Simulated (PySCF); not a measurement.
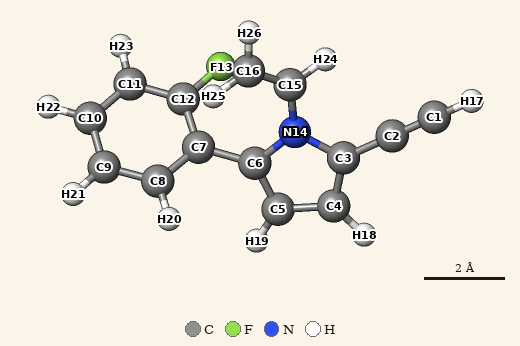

The structure (ball-and-stick view, seen at a tilt; atoms are numbered from 1 in the order of the input). Bond lengths as drawn: C–C 1.22 to 1.47 Å, C–F 1.33 Å, C–H 1.07 to 1.09 Å and C–N 1.38 to 1.40 Å.

Run report: C$_{14}$H$_{10}$FN, NMR shielding calculation

System: C$_{14}$H$_{10}$FN.
Method: GIAO PBE0/pcSseg-1 NMR shielding, non-relativistic, gas phase (PySCF 2.14.0).

The geometry comes from this level: PBE0-D3(BJ)/def2-SVP. Figures and captions count atoms from 1; the log counts them from 0 in places.

### Log
```
coarse grid: 23552 points
cycle   1  E = -692.9207458502  dE =  3.103e+00  |g| = 6.722e-01  |ddm| = 5.353e+00
cycle   2  E = -692.8235509356  dE =  9.719e-02  |g| = 9.593e-01  |ddm| = 1.539e+00
cycle   3  E = -693.0118667266  dE = -1.883e-01  |g| = 2.147e-01  |ddm| = 9.731e-01
cycle   4  E = -693.0231528926  dE = -1.129e-02  |g| = 6.814e-02  |ddm| = 2.899e-01
cycle   5  E = -693.0239434188  dE = -7.905e-04  |g| = 3.507e-02  |ddm| = 7.476e-02
cycle   6  E = -693.0242108921  dE = -2.675e-04  |g| = 1.038e-02  |ddm| = 3.591e-02
cycle   7  E = -693.0242355960  dE = -2.470e-05  |g| = 2.705e-03  |ddm| = 1.055e-02
cycle   8  E = -693.0242370870  dE = -1.491e-06  |g| = 7.761e-04  |ddm| = 3.395e-03
final grid: 233232 points
cycle   9  E = -693.1254853216  dE = -7.599e-05  |g| = 8.563e-03  |ddm| = 1.001e-01
cycle  10  E = -693.1254810349  dE =  4.287e-06  |g| = 1.018e-02  |ddm| = 2.115e-02
cycle  11  E = -693.1255033968  dE = -2.236e-05  |g| = 2.220e-03  |ddm| = 1.191e-02
cycle  12  E = -693.1255043341  dE = -9.373e-07  |g| = 6.648e-04  |ddm| = 2.240e-03
cycle  13  E = -693.1255044274  dE = -9.334e-08  |g| = 2.616e-04  |ddm| = 7.762e-04
cycle  14  E = -693.1255044423  dE = -1.493e-08  |g| = 4.861e-05  |ddm| = 2.718e-04
cycle  15  E = -693.1255044427  dE = -3.961e-10  |g| = 2.927e-05  |ddm| = 7.688e-05
```

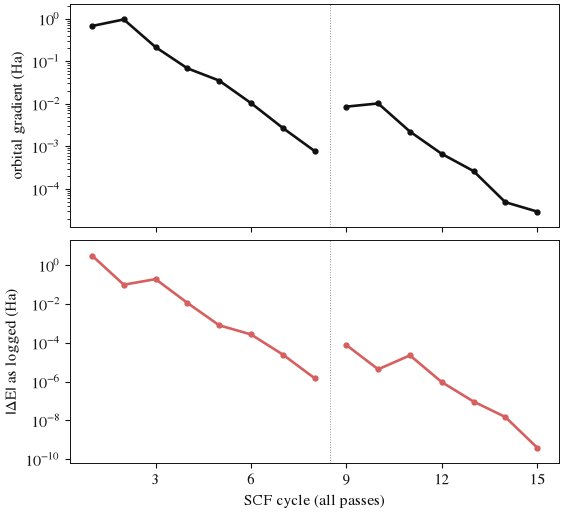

Convergence of the self-consistent field: orbital gradient and size of the energy change against the SCF cycle. The dotted line marks the change from a coarse to the final integration grid. The first 8 cycles use a coarse grid, the final grid takes over at cycle 9, and the field converges after 15 cycles in all.

```
converged SCF energy = -693.1255044427

GIAO shielding tensors (ppm)
atom      isotropic    diamagn.    paramagn.     s11        s22        s33       span
  0 C       90.958     259.869    -168.911     20.285     58.543    194.045    173.760
  1 C      106.427     243.489    -137.062      8.589     12.798    297.893    289.305
  2 C       63.686     248.405    -184.720     -0.872     70.773    121.156    122.029
  3 C       59.389     254.925    -195.536    -23.644     47.487    154.324    177.968
  4 C       65.403     254.649    -189.246     -8.516     55.147    149.578    158.093
  5 C       50.887     251.609    -200.722    -19.015     47.359    124.317    143.332
  6 C       56.971     264.307    -207.337    -20.692     32.519    159.085    179.777
  7 C       47.331     247.991    -200.660    -54.876     36.640    160.231    215.107
  8 C       55.459     254.012    -198.552    -52.745     42.928    176.195    228.940
  9 C       49.241     255.164    -205.923    -57.903     33.357    172.268    230.171
 10 C       62.920     257.795    -194.875    -25.047     48.624    165.183    190.230
 11 C       17.782     241.562    -223.780    -67.302     31.869     88.779    156.081
 12 F      285.711     478.749    -193.038    203.838    269.763    383.532    179.695
 13 N       56.414     336.078    -279.665    -17.189     22.945    163.485    180.675
 14 C       44.996     252.009    -207.013    -69.274     73.088    131.175    200.450
 15 C       73.356     256.572    -183.217    -28.753     81.675    167.145    195.898
 16 H       27.656      32.528      -4.872     23.548     24.353     35.067     11.520
 17 H       24.466      31.135      -6.669     21.858     24.925     26.616      4.759
 18 H       24.991      33.372      -8.381     21.639     25.341     27.992      6.353
 19 H       23.753      32.924      -9.171     19.696     22.503     29.059      9.363
 20 H       23.930      28.288      -4.358     20.537     24.746     26.505      5.968
 21 H       23.804      27.362      -3.557     20.480     24.928     26.004      5.524
 22 H       24.103      30.043      -5.940     20.369     24.247     27.693      7.324
 23 H       24.004      30.474      -6.470     19.725     23.756     28.532      8.807
 24 H       26.681      33.203      -6.522     21.697     27.065     31.281      9.584
 25 H       26.485      28.691      -2.206     23.787     26.481     29.187      5.399
```

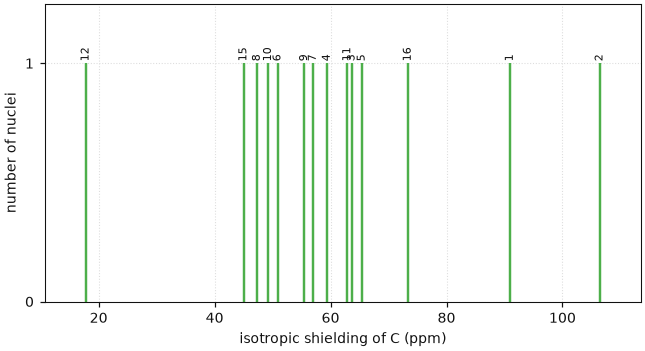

Isotropic shieldings of the carbon nuclei in this fixed geometry, labelled by atom number; shielding grows to the right, so chemical shift grows to the left. The least shielded is C12 (17.8 ppm), the most shielded C2 (106.4 ppm).

This output came from the following input.

### Input file
```
{"job": {"kind": "nmr", "xc": "PBE0", "basis": "pcSseg-1", "pop": false}, "charge": 0, "multiplicity": 1}
C      4.805857    -0.153395     0.552440
C      3.623229    -0.205919     0.826103
C      2.248836    -0.275098     1.149374
C      1.636683    -0.639243     2.338404
C      0.244047    -0.518244     2.147169
C      0.026508    -0.088056     0.848119
C     -1.263254     0.080690     0.170175
C     -2.270833     0.882195     0.723917
C     -3.514155     1.010224     0.109172
C     -3.772876     0.335730    -1.082700
C     -2.793106    -0.477865    -1.649386
C     -1.565906    -0.602210    -1.015269
F     -0.648285    -1.405857    -1.548132
N      1.254643     0.072341     0.242556
C      1.542368     0.620120    -1.017713
C      0.806919     1.526424    -1.661867
H      5.852569    -0.106611     0.316446
H      2.159943    -0.966903     3.233147
H     -0.542476    -0.769604     2.855439
H     -2.052182     1.421385     1.648321
H     -4.279909     1.645427     0.558928
H     -4.742265     0.437100    -1.575596
H     -2.966314    -1.032550    -2.573281
H      2.478253     0.242128    -1.436544
H     -0.110377     1.946776    -1.247077
H      1.124225     1.861424    -2.650234
```

The first line tells a small driver script what to run in PySCF; the rest is the geometry in Å.

### Summary

```json
{"quantity": "outcome", "value": "converged"}
{"quantity": "total energy", "value": "−693.125504 hartree"}
{"quantity": "HOMO", "value": "−6.04 eV"}
{"quantity": "LUMO", "value": "−1.19 eV"}
{"quantity": "dipole moment", "value": "1.85 D"}
{"quantity": "isotropic shielding, C", "value": "17.8 to 106.4 ppm"}
{"quantity": "isotropic shielding, F", "value": "285.7 ppm"}
{"quantity": "isotropic shielding, N", "value": "56.4 ppm"}
{"quantity": "isotropic shielding, H", "value": "23.8 to 27.7 ppm"}
{"quantity": "hardware", "value": "8 threads of Intel Xeon @ 2.90GHz (Ice Lake), 64 GiB of memory available, shared host"}
{"quantity": "wall time", "value": "75 s (CPU time 3.6 min)"}
{"quantity": "peak memory", "value": "5.4 GiB"}
```
